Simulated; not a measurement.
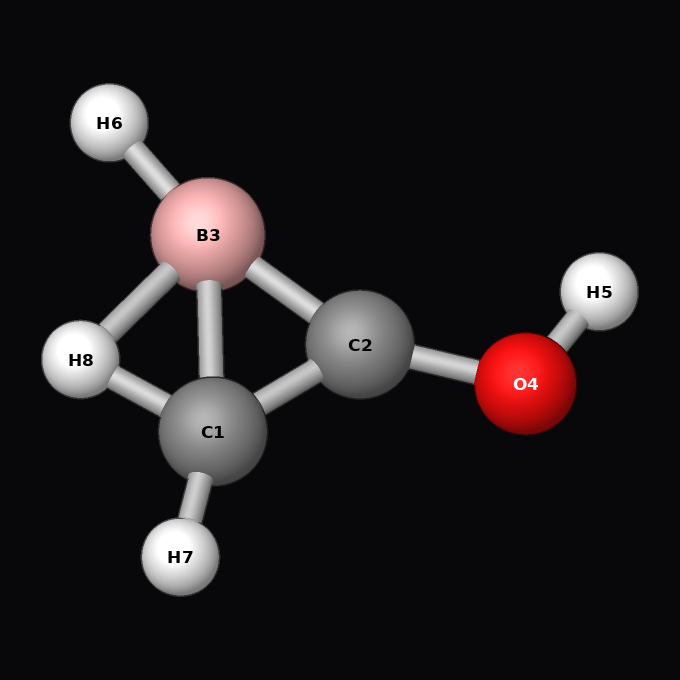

The questions are on Mulliken charges. State: charge +1, singlet. The geometry was computed by an optimisation with PBE0-D4/def2-TZVP. No frequency run is at hand to confirm it as a minimum. Properties computed with RKS PBE0-D4/def2-TZVP.

Give the Mulliken charges atom by atom.

```
atom  value (e)
  C1      −0.13
  C2       0.28
  B3      −0.05
  O4      −0.26
  H5       0.39
  H6       0.20
  H7       0.27
  H8       0.30
```

Mulliken values depend strongly on the basis set and can even reverse the polarity of a bond.

The PBE0-D4/def2-TZVP run behind this (8 atoms in its input) took 37 s of wall time on 2 threads of Intel Xeon 6975P-C. The host was shared, so the time is rough. The program was a development build.
